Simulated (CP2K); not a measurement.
# Sulfolane: bond lengths and angles

Sulfolane (C₄H₈O₂S), its geometry optimised with PBE in CP2K. Hydrogen atoms carry no label.

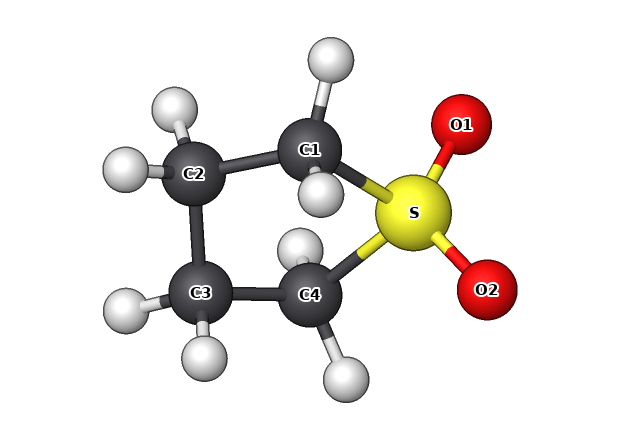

The atoms other than hydrogen don't lie in one plane. Among the bonds without hydrogen the shortest is an S–O bond with 1.460 Å, the longest an S–C bond with 1.831 Å. The four neighbours of S form a tetrahedron.

| bond | length (Å) |
| --- | --- |
| O1–S | 1.460 |
| S–O2 | 1.460 |
| S–C1 | 1.831 |
| S–C4 | 1.828 |
| C1–C2 | 1.531 |
| C2–C3 | 1.543 |
| C3–C4 | 1.531 |

| angle | degrees |
| --- | --- |
| O1–S–O2 | 120.7 |
| O1–S–C1 | 109.9 |
| O1–S–C4 | 109.1 |
| O2–S–C1 | 109.0 |
| O2–S–C4 | 109.6 |
| C1–S–C4 | 95.6 |
| S–C1–C2 | 105.3 |
| C1–C2–C3 | 106.8 |
| C2–C3–C4 | 106.8 |
| S–C4–C3 | 105.4 |

Measured cost: 6.6 min on 4 threads of Intel Xeon Platinum 8259CL at 2.50GHz (Skylake/Cascade Lake), shared host (CP2K, relaxation, PBE, C4H8O2S, 15 atoms, basis TZV2P-MOLOPT).
